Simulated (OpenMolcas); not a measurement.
**One shape, several levels: HS (SMILES [SH])**

Aim: a comparison of 3 runs (U-r2SCAN/3-21G, UM06-2X/3-21G, USVWN5/3-21G) of HS. 

The calculation is run with OpenMolcas 26.06.

## (1) The system as given

HS: 2 atoms, total charge 0, spin state doublet. SMILES: `[SH]`. The coordinates come from a PBE0-D4/def2-TZVP relaxation.

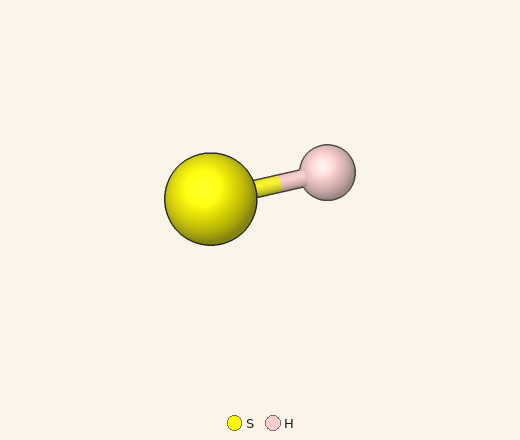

Viewed from a chosen angle; sulfur yellow, hydrogen pink.

## (2) A single-point energy at U-r2SCAN/3-21G (run 1)

calc.input

```
* HS Kohn-Sham DFT
>>> EXPORT MOLCAS_PRINT=2
&GATEWAY
BasLib
$CurrDir
Coord
2
angstrom
S        0.574560      -0.187810       0.295460
H       -0.574560       0.187810      -0.295460
Basis
3-21G
Group
NoSym
&SEWARD
GridInput
Grid=UltraFine
End of Grid
&SCF
UHF
Spin
2
KSDFT
2
1.0 MGGA_X_R2SCAN
1.0 MGGA_C_R2SCAN
Thresholds
1e-10 1e-07 1e-07 1e-05
PrOrbitals
1 1
```

The basis set 3-21G is read from a file made from the Basis Set Exchange's data (not shown).

Run with:

```bash
$ export MOLCAS_MEM=1860
$ pymolcas calc.input > calc.log
```

Output:

```text
--- Start Module: gateway ---
[...]
--- Stop Module: gateway /rc=_RC_ALL_IS_WELL_ ---
--- Start Module: seward ---
[...]
      Basis functions           15
--- Stop Module: seward /rc=_RC_ALL_IS_WELL_ ---
--- Start Module: scf ---
[...]
       Convergence after 331 Iterations
[...]
::    Total KS-DFT energy                            -396.7094891705
[...]
      Total spin, S                                     0.5005863323
[...]
      Total electronic charge=   17.000000
      Total            charge=   -0.000000
[...]
      Dipole Moment (debye):
      Origin of the operator (angstrom)=    0.5394   -0.1763    0.2774
                   X= -1.1915E+00               Y=  3.8946E-01               Z= -6.1270E-01           Total=  1.3952E+00
      Quadrupole Moment (debye*angstrom):
[...]
--- Stop Module: scf /rc=_RC_ALL_IS_WELL_ ---
[...]
```

Run time: 63 s. Hardware: 1 thread of Arm Neoverse V2, shared host; peak memory 0.37 GiB.

## (3) The energy at UM06-2X/3-21G (run 2)

calc.inp

```
* HS Kohn-Sham DFT
>>> EXPORT MOLCAS_PRINT=2

&GATEWAY
 BasLib=$CurrDir
 Coord
 2
 angstrom
 S        0.574560      -0.187810       0.295460
 H       -0.574560       0.187810      -0.295460
 Basis=3-21G
 Group=NoSym

&SEWARD
 GridInput
 Grid=UltraFine
 End of Grid

&SCF
 UHF
 Spin=2
 KSDFT=M062X
 Thresholds=1e-10 1e-07 1e-07 1e-05
 PrOrbitals=1 1
```

The basis set 3-21G is read from a file made from the Basis Set Exchange's data (not shown).

Run with:

```bash
$ export MOLCAS_MEM=1860
$ pymolcas calc.inp > calc.log
```

Output:

```text
--- Start Module: gateway ---
[...]
--- Stop Module: gateway /rc=_RC_ALL_IS_WELL_ ---
--- Start Module: seward ---
[...]
      Basis functions           15
--- Stop Module: seward /rc=_RC_ALL_IS_WELL_ ---
--- Start Module: scf ---
[...]
       Convergence after  34 Iterations
[...]
::    Total KS-DFT energy                            -396.7344640189
[...]
      Total spin, S                                     0.5006172919
[...]
      Total electronic charge=   17.000000
      Total            charge=   -0.000000
[...]
      Dipole Moment (debye):
      Origin of the operator (angstrom)=    0.5394   -0.1763    0.2774
                   X= -1.1545E+00               Y=  3.7739E-01               Z= -5.9370E-01           Total=  1.3520E+00
      Quadrupole Moment (debye*angstrom):
[...]
--- Stop Module: scf /rc=_RC_ALL_IS_WELL_ ---
[...]
```

Run time: 7.5 s. Hardware: 1 thread of Arm Neoverse V2, shared host; peak memory 0.37 GiB.

## (4) A single-point energy at USVWN5/3-21G (run 3)

calc.inp

```
&GATEWAY
  BasLib
  $CurrDir
  Coord
  2
  angstrom
  S        0.574560      -0.187810       0.295460
  H       -0.574560       0.187810      -0.295460
  Basis
  3-21G
  Group
  NoSym

&SEWARD
  GridInput
  Grid=UltraFine
  End of Grid

&SCF
  UHF
  Spin
  2
  KSDFT
  SVWN5
  Thresholds
  1e-10 1e-07 1e-07 1e-05
  PrOrbitals
  1 1
```

The basis set 3-21G is read from a file made from the Basis Set Exchange's data (not shown).

Run with:

```bash
$ export MOLCAS_MEM=1860
$ pymolcas calc.inp > calc.log
```

Output:

```text
--- Start Module: gateway ---
[...]
--- Stop Module: gateway /rc=_RC_ALL_IS_WELL_ ---
--- Start Module: seward ---
[...]
      Basis functions           15
--- Stop Module: seward /rc=_RC_ALL_IS_WELL_ ---
--- Start Module: scf ---
[...]
       Convergence after  11 Iterations
[...]
::    Total KS-DFT energy                            -395.3704564230
[...]
      Total spin, S                                     0.5002823516
[...]
      Total electronic charge=   17.000000
      Total            charge=   -0.000000
[...]
      Dipole Moment (debye):
      Origin of the operator (angstrom)=    0.5394   -0.1763    0.2774
                   X= -1.2060E+00               Y=  3.9423E-01               Z= -6.2020E-01           Total=  1.4123E+00
      Quadrupole Moment (debye*angstrom):
[...]
--- Stop Module: scf /rc=_RC_ALL_IS_WELL_ ---
[...]
```

It took 2.5 s on 1 thread of Arm Neoverse V2, shared host; peak memory 0.37 GiB.

## (5) Overview of the runs

```csv
run,level,energy (Eh),dipole moment (D),HOMO energy (eV),LUMO energy (eV),wall time
1,U-r2SCAN/3-21G,-396.709489,1.40,-6.33,-5.50,63 s
2,UM06-2X/3-21G,-396.734464,1.35,-8.44,-3.57,7.5 s
3,USVWN5/3-21G,-395.370456,1.41,-6.22,-6.01,2.5 s
```

## (6) Results

| quantity | value |
| --- | --- |
| run 3: total energy | -395.37046 Eh |
| run 3: dipole moment | 1.41 D |
| run 3: HOMO energy (highest over α and β) | -6.22 eV |
| run 3: LUMO energy (lowest over α and β) | -6.01 eV |
| run 3: ⟨S²⟩ | 0.751 |

**Reading.** The dipole moment runs from 1.35 D (UM06-2X/3-21G) to 1.41 D (USVWN5/3-21G). Totals of different functionals can't be ranked against each other. All runs together took 73 s, the longest 63 s.
